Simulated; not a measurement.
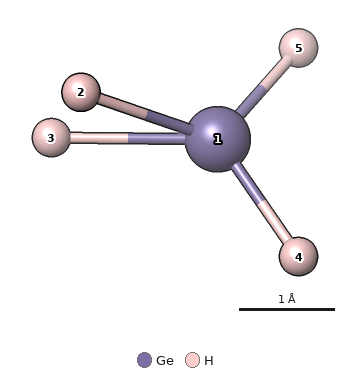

Fig. 1: The starting structure (ball-and-stick view, seen at a tilt; atoms are numbered from 1 in the order of the input). Sticks mark near contacts. Bond lengths as drawn: Ge–H 1.55 to 1.75 Å.

**GeH$_{4}$: geometry relaxation**

System: GeH$_{4}$.
Method: RKS PBE/def2-SVP.

The input holds or restrains some coordinates. It belongs to a series of runs on one base structure; here: pulled along the bonds that form and break, towards end B. Figures and captions count atoms from 1; the log counts them from 0 in places.

### Input file
```yaml
crystal:
  periodic: [false, false, false]
  atoms:
    - { symbol: Ge, position_ang: [0.0, 0.0, 0.0] }
    - { symbol: H, position_ang: [1.0763, 0.0, 1.3798] }
    - { symbol: H, position_ang: [1.6596, 0.0, 0.5553] }
    - { symbol: H, position_ang: [-0.73, 1.2648, -0.5162] }
    - { symbol: H, position_ang: [-0.73, -1.2648, -0.5162] }
basis:
  gaussian: { orbitals: def2-SVP }
hamiltonian:
  xc: pbe
relax:
  f_tol: 0.15
  max_steps: 25
  restrain:
    - { distance: [1, 2], at: 0.66, k: 30.0 }
    - { distance: [0, 1], at: 2.75, k: 30.0 }
    - { distance: [0, 2], at: 2.75, k: 30.0 }
```

Machine: 1 thread of Arm Neoverse V1, 24 GiB of memory available, shared host.

Launched with:
```bash
dft run input.yaml --threads 1 --pin off --max-ram 2048MiB --backend cpu --events-out ev --progress --plain --runs-dir out
```

### Output
```
The last accepted step is kept in [file] (removed where the run ends without a failure and the disk answers)
Engine: dft, aarch64-unknown-linux-gnu
Functional definition: PBE
  parameter kappa = 0.804
  parameter beta = 0.06672455060314922
  exchange = pbe_x(kappa = kappa, mu = beta*pi^2/3)
  correlation = pbe_c(beta = beta)
583 factors; their error is unknown
mean field evaluation 1: about -56562.9022 eV, gradient 2.0e1 eV
mean field evaluation 2: about -56563.0668 eV, gradient 2.1e1 eV
mean field evaluation 4: about -56563.4413 eV, gradient 8.5e-1 eV
mean field evaluation 8: about -56563.4070 eV, gradient 7.5e-2 eV
mean field evaluation 16: about -56563.4070 eV, gradient 1.1e-5 eV
mean field -56563.40700182 eV, -2078.6668672627 hartree, gradient 1.1e-5 eV, S^2 0.000000; 0 other end points of the search recorded, 0 dependent functions left out
the calculation of the forces begins
reference -56563.40702982 eV, -2078.6668682916 hartree; 18, 18 occupied and 34, 34 virtual orbitals, 583 factors
relax step   1: F+E_penalty+E_count = -56563.40700182 eV  Δ(F+E_penalty+E_count) = +0.000e0 eV  max|allowed force component| = 2.557e0 eV/Å  E_restraint = 31.83804111 eV  max|allowed force component, restraints' pulls added| = 4.584e1 eV/Å  Δτ_max = 0.0000 Å  (25 SCF iters, accepted)
  distance H 1 - H 2 = 1.0100 Å
  distance Ge 0 - H 1 = 1.7499 Å
  distance Ge 0 - H 2 = 1.7500 Å
these checks for a lower state are left out or cut short: starts, cluster_reference, orbital_swaps, neighbouring_geometries, increment
583 factors; their error is unknown
mean field -56562.57000964 eV, -2078.6361083674 hartree, gradient 2.4e-5 eV, S^2 0.000000; 0 other end points of the search recorded, 0 dependent functions left out
the calculation of the forces begins
reference -56562.57003729 eV, -2078.6361093835 hartree; 18, 18 occupied and 34, 34 virtual orbitals, 583 factors
relax step   2: F+E_penalty+E_count = -56562.57000964 eV  Δ(F+E_penalty+E_count) = +8.370e-1 eV  max|allowed force component| = 2.728e0 eV/Å  E_restraint = 17.40945504 eV  max|allowed force component, restraints' pulls added| = 3.173e1 eV/Å  Δτ_max = 0.1902 Å  (32 SCF iters, accepted)
  distance H 1 - H 2 = 0.9888 Å
  distance Ge 0 - H 1 = 2.0245 Å
  distance Ge 0 - H 2 = 2.0246 Å
these checks for a lower state are left out or cut short: starts, cluster_reference, orbital_swaps, neighbouring_geometries, increment
583 factors; their error is unknown
mean field evaluation 32: about -56562.4331 eV, gradient 1.6e-1 eV
mean field -56562.43326166 eV, -2078.6310829717 hartree, gradient 1.7e-5 eV, S^2 0.000000; 0 other end points of the search recorded, 0 dependent functions left out
the calculation of the forces begins
reference -56562.43329065 eV, -2078.6310840372 hartree; 18, 18 occupied and 34, 34 virtual orbitals, 583 factors
relax step   3: F+E_penalty+E_count = -56562.43326166 eV  Δ(F+E_penalty+E_count) = +1.367e-1 eV  max|allowed force component| = 2.927e0 eV/Å  E_restraint = 7.08797593 eV  max|allowed force component, restraints' pulls added| = 1.997e1 eV/Å  Δτ_max = 0.2000 Å  (49 SCF iters, accepted)
  distance H 1 - H 2 = 0.7318 Å
  distance Ge 0 - H 1 = 2.2647 Å
  distance Ge 0 - H 2 = 2.2685 Å
these checks for a lower state are left out or cut short: starts, cluster_reference, orbital_swaps, neighbouring_geometries, increment
583 factors; their error is unknown
mean field -56562.94052659 eV, -2078.6497246141 hartree, gradient 1.3e-5 eV, S^2 0.000000; 0 other end points of the search recorded, 0 dependent functions left out
the calculation of the forces begins
reference -56562.94055540 eV, -2078.6497256729 hartree; 18, 18 occupied and 34, 34 virtual orbitals, 583 factors
relax step   4: F+E_penalty+E_count = -56562.94052659 eV  Δ(F+E_penalty+E_count) = -5.073e-1 eV  max|allowed force component| = 4.215e0 eV/Å  E_restraint = 0.79369753 eV  max|allowed force component, restraints' pulls added| = 7.325e0 eV/Å  Δτ_max = 0.1935 Å  (33 SCF iters, accepted)
  distance H 1 - H 2 = 0.6679 Å
  distance Ge 0 - H 1 = 2.5988 Å
  distance Ge 0 - H 2 = 2.5768 Å
these checks for a lower state are left out or cut short: starts, cluster_reference, orbital_swaps, neighbouring_geometries, increment
583 factors; their error is unknown
mean field -56564.07816862 eV, -2078.6915321876 hartree, gradient 9.7e-6 eV, S^2 0.000000; 0 other end points of the search recorded, 0 dependent functions left out
the calculation of the forces begins
reference -56564.07819806 eV, -2078.6915332694 hartree; 18, 18 occupied and 34, 34 virtual orbitals, 583 factors
relax step   5: F+E_penalty+E_count = -56564.07816862 eV  Δ(F+E_penalty+E_count) = -1.138e0 eV  max|allowed force component| = 2.181e0 eV/Å  E_restraint = 0.07779376 eV  max|allowed force component, restraints' pulls added| = 1.645e0 eV/Å  Δτ_max = 0.1941 Å  (30 SCF iters, accepted)
  distance H 1 - H 2 = 0.7286 Å
  distance Ge 0 - H 1 = 2.7498 Å
  distance Ge 0 - H 2 = 2.7281 Å
these checks for a lower state are left out or cut short: starts, cluster_reference, orbital_swaps, neighbouring_geometries, increment
583 factors; their error is unknown
mean field -56564.47157786 eV, -2078.7059897104 hartree, gradient 1.9e-5 eV, S^2 0.000000; 0 other end points of the search recorded, 0 dependent functions left out
the calculation of the forces begins
reference -56564.47160828 eV, -2078.7059908285 hartree; 18, 18 occupied and 34, 34 virtual orbitals, 583 factors
relax step   6: F+E_penalty+E_count = -56564.47157786 eV  Δ(F+E_penalty+E_count) = -3.934e-1 eV  max|allowed force component| = 2.848e0 eV/Å  E_restraint = 0.02956062 eV  max|allowed force component, restraints' pulls added| = 2.836e0 eV/Å  Δτ_max = 0.1992 Å  (26 SCF iters, accepted)
  distance H 1 - H 2 = 0.6826 Å
  distance Ge 0 - H 1 = 2.7811 Å
  distance Ge 0 - H 2 = 2.7722 Å
these checks for a lower state are left out or cut short: starts, cluster_reference, orbital_swaps, neighbouring_geometries, increment
583 factors; their error is unknown
mean field evaluation 64: about -56564.7299 eV, gradient 5.5e0 eV
mean field -56564.84315425 eV, -2078.7196448911 hartree, gradient 1.8e-5 eV, S^2 0.000000; 0 other end points of the search recorded, 0 dependent functions left out
the calculation of the forces begins
reference -56564.84318434 eV, -2078.7196459965 hartree; 18, 18 occupied and 34, 34 virtual orbitals, 583 factors
relax step   7: F+E_penalty+E_count = -56564.84315425 eV  Δ(F+E_penalty+E_count) = -3.716e-1 eV  max|allowed force component| = 1.058e0 eV/Å  E_restraint = 0.25511471 eV  max|allowed force component, restraints' pulls added| = 3.654e0 eV/Å  Δτ_max = 0.1950 Å  (31 SCF iters, accepted)
  distance H 1 - H 2 = 0.7367 Å
  distance Ge 0 - H 1 = 2.8291 Å
  distance Ge 0 - H 2 = 2.8198 Å
these checks for a lower state are left out or cut short: starts, cluster_reference, orbital_swaps, neighbouring_geometries, increment
583 factors; their error is unknown
mean field -56564.92252879 eV, -2078.7225618514 hartree, gradient 2.6e-5 eV, S^2 0.000000; 0 other end points of the search recorded, 0 dependent functions left out
the calculation of the forces begins
reference -56564.92255787 eV, -2078.7225629202 hartree; 18, 18 occupied and 34, 34 virtual orbitals, 583 factors
relax step   8: F+E_penalty+E_count = -56564.92252879 eV  Δ(F+E_penalty+E_count) = -7.937e-2 eV  max|allowed force component| = 1.580e0 eV/Å  E_restraint = 0.06895855 eV  max|allowed force component, restraints' pulls added| = 8.610e-1 eV/Å  Δτ_max = 0.2000 Å  (28 SCF iters, accepted)
  distance H 1 - H 2 = 0.7249 Å
  distance Ge 0 - H 1 = 2.7682 Å
  distance Ge 0 - H 2 = 2.7571 Å
these checks for a lower state are left out or cut short: starts, cluster_reference, orbital_swaps, neighbouring_geometries, increment
583 factors; their error is unknown
mean field -56564.93849442 eV, -2078.7231485777 hartree, gradient 1.5e-5 eV, S^2 0.000000; 0 other end points of the search recorded, 0 dependent functions left out
the calculation of the forces begins
reference -56564.93852296 eV, -2078.7231496262 hartree; 18, 18 occupied and 34, 34 virtual orbitals, 583 factors
relax step   9: F+E_penalty+E_count = -56564.93849442 eV  Δ(F+E_penalty+E_count) = -1.597e-2 eV  max|allowed force component| = 1.628e0 eV/Å  E_restraint = 0.06388010 eV  max|allowed force component, restraints' pulls added| = 8.963e-2 eV/Å  Δτ_max = 0.1175 Å  (24 SCF iters, accepted)
  distance H 1 - H 2 = 0.7249 Å
  distance Ge 0 - H 1 = 2.7458 Å
  distance Ge 0 - H 2 = 2.7442 Å
583 factors; their error is unknown
mean field evaluation 96: about -56564.9385 eV, gradient 1.7e-2 eV
```

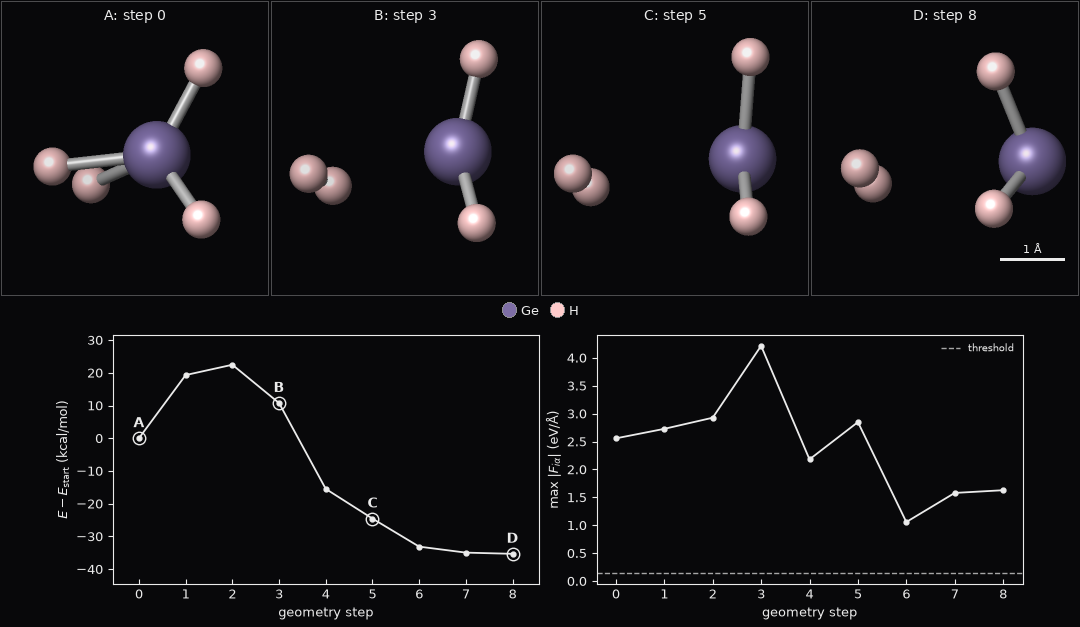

Fig. 2: Frames of the restrained relaxation (ball-and-stick view, seen at a tilt) above the curves, on which the letters mark them (the first geometry is step 0 here and step 1 in the log).

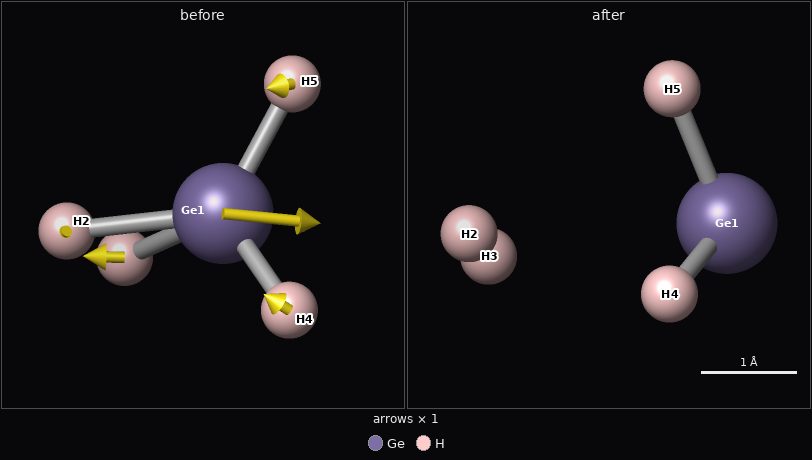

Fig. 3: Before (left) and after (right) the restrained relaxation, at one scale (ball-and-stick view, seen at a tilt). The yellow arrows give the displacements, at true length. Over 8 geometry steps the energy falls by 35.3 kcal/mol. The largest force component goes from 2.6 to 1.6 eV/Å. The atom that moves furthest after the best rigid fit is Ge1 (1.07 Å). Largest moves by element: Ge 1.07 Å, H 0.44 Å. Among the contacts that change: Ge1–H2 1.750 → 2.746 Å, Ge1–H3 1.750 → 2.744 Å, H2–H3 1.010 → 0.725 Å, Ge1–H4 1.549 → 1.619 Å. New bonds form: H2–H3 (1.01 → 0.72 Å). Bonds break: Ge1–H2 (1.75 → 2.75 Å), Ge1–H3 (1.75 → 2.74 Å). Among the angles that change: H4–Ge1–H5 109.5° → 90.3°. (Atoms are counted from 1 in the order of the input.)

```
mean field -56564.93849442 eV, -2078.7231485777 hartree, gradient 1.6e-5 eV, S^2 0.000000; 1 other end points of the search recorded, 0 dependent functions left out
the calculation of the forces begins
reference -56564.93852296 eV, -2078.7231496262 hartree; 18, 18 occupied and 34, 34 virtual orbitals, 583 factors
Total energy: -56564.93852296 eV, -2078.7231496262 hartree
Atom 0 at    -0.073064    -0.000001    -1.060672 Å, force     0.085168     0.000003     0.252840 eV/Å
Atom 1 at     1.188172    -0.000004     1.378331 Å, force    -1.628238    -0.000020     1.009212 eV/Å
Atom 2 at     1.781551     0.000004     0.961997 Å, force     1.501023     0.000019    -1.196759 eV/Å
Atom 3 at    -0.810379     1.147694    -0.188478 Å, force     0.021024    -0.045291    -0.032648 eV/Å
Atom 4 at    -0.810380    -1.147694    -0.188478 Å, force     0.021023     0.045289    -0.032646 eV/Å
Dipole moment:     0.064625    -0.000000     0.048250 e Å
```

### Trajectory as extended XYZ (Å, eV, eV/Å), 9 frames, from step=1 to step=9
```
5
Properties=species:S:1:pos:R:3:forces:R:3 step=1 energy=-56563.40700
Ge    0.0000    0.0000    0.0000    1.0644   0.0000   0.7524
H     1.0763    0.0000    1.3798   -2.4377   0.0000   0.7771
H     1.6596    0.0000    0.5553   -0.0801   0.0000  -2.5574
H    -0.7300    1.2648   -0.5162    0.7267   0.1861   0.5140
H    -0.7300   -1.2648   -0.5162    0.7267  -0.1861   0.5140
5
Properties=species:S:1:pos:R:3:forces:R:3 step=2 energy=-56562.57001
Ge   -0.1553    0.0000   -0.1098    2.7276   0.0000   1.9278
H     1.1620    0.0000    1.4275   -1.5532   0.0000  -0.7972
H     1.7331    0.0000    0.6202   -1.2699   0.0000  -1.1990
H    -0.7320    1.2735   -0.5176    0.0477   1.5743   0.0342
H    -0.7320   -1.2735   -0.5176    0.0477  -1.5743   0.0342
5
Properties=species:S:1:pos:R:3:forces:R:3 step=3 energy=-56562.43326
Ge   -0.2341    0.0000   -0.2341    2.9271   0.0000  -1.2032
H     1.3353    0.0000    1.3987    0.5924   0.0000   2.0239
H     1.7771    0.0000    0.8154    1.4468   0.0000   0.1383
H    -0.8012    1.3380   -0.5387   -2.4832   1.3041  -0.4795
H    -0.8012   -1.3380   -0.5387   -2.4832  -1.3041  -0.4795
5
Properties=species:S:1:pos:R:3:forces:R:3 step=4 energy=-56562.94053
Ge   -0.3090    0.0000   -0.4124    4.1053   0.0000  -0.7206
H     1.4751    0.0000    1.4772   -2.3250   0.0000   4.2146
H     1.8804    0.0000    0.9464    2.9737   0.0000  -3.3306
H    -0.8853    1.3688   -0.5542   -2.3770   1.0615  -0.0817
H    -0.8853   -1.3688   -0.5542   -2.3770  -1.0615  -0.0817
5
Properties=species:S:1:pos:R:3:forces:R:3 step=5 energy=-56564.07817
Ge   -0.2250    0.0000   -0.5875    2.1810   0.0000  -1.1447
H     1.5043    0.0000    1.5505   -0.8764   0.0000   1.4741
H     1.9890    0.0000    1.0065    0.9888   0.0000  -1.0802
H    -0.9962    1.4110   -0.5334   -1.1467  -0.4484   0.3754
H    -0.9962   -1.4110   -0.5334   -1.1467   0.4484   0.3754
5
Properties=species:S:1:pos:R:3:forces:R:3 step=6 energy=-56564.47158
Ge   -0.0830    0.0000   -0.7272   -0.1149   0.0000  -0.5101
H     1.5238    0.0000    1.5428   -2.7925   0.0000   2.8485
H     2.0222    0.0000    1.0764    2.7778   0.0000  -2.6442
H    -1.0936    1.3336   -0.4947    0.0648  -0.9157   0.1529
H    -1.0936   -1.3336   -0.4947    0.0648   0.9157   0.1529
5
Properties=species:S:1:pos:R:3:forces:R:3 step=7 energy=-56564.84315
Ge   -0.0269    0.0000   -0.9139   -0.5917   0.0000   0.1525
H     1.4183    0.0000    1.5183   -1.0584   0.0000   0.8862
H     1.9914    0.0000    1.0553    0.9254   0.0000  -0.8903
H    -1.0534    1.2055   -0.3785    0.3624  -0.5079  -0.0741
H    -1.0534   -1.2055   -0.3785    0.3624   0.5079  -0.0741
5
Properties=species:S:1:pos:R:3:forces:R:3 step=8 energy=-56564.92253
Ge   -0.0369    0.0000   -1.0113   -0.1064   0.0000   0.2259
H     1.2743    0.0000    1.4267   -1.5798   0.0000   1.0915
H     1.8556    0.0000    0.9936    1.4174   0.0000  -1.2247
H    -0.9085    1.1481   -0.2531    0.1344  -0.1004  -0.0464
H    -0.9085   -1.1481   -0.2531    0.1344   0.1004  -0.0464
5
Properties=species:S:1:pos:R:3:forces:R:3 step=9 energy=-56564.93849
Ge   -0.0731    0.0000   -1.0607    0.0852   0.0000   0.2528
H     1.1882    0.0000    1.3783   -1.6282   0.0000   1.0092
H     1.7816    0.0000    0.9620    1.5010   0.0000  -1.1968
H    -0.8104    1.1477   -0.1885    0.0210  -0.0453  -0.0326
H    -0.8104   -1.1477   -0.1885    0.0210   0.0453  -0.0326
```

### Results in brief

```csv
quantity,value
outcome,converged under the restraints of the input
total energy,−56564.9385 eV
mean-field energy,−56564.9385 eV
"largest force (length of the vector) at the end, held atoms and coordinates included",1.920 eV/Å
wall time,8.6 s
peak memory,0.095 GiB
```
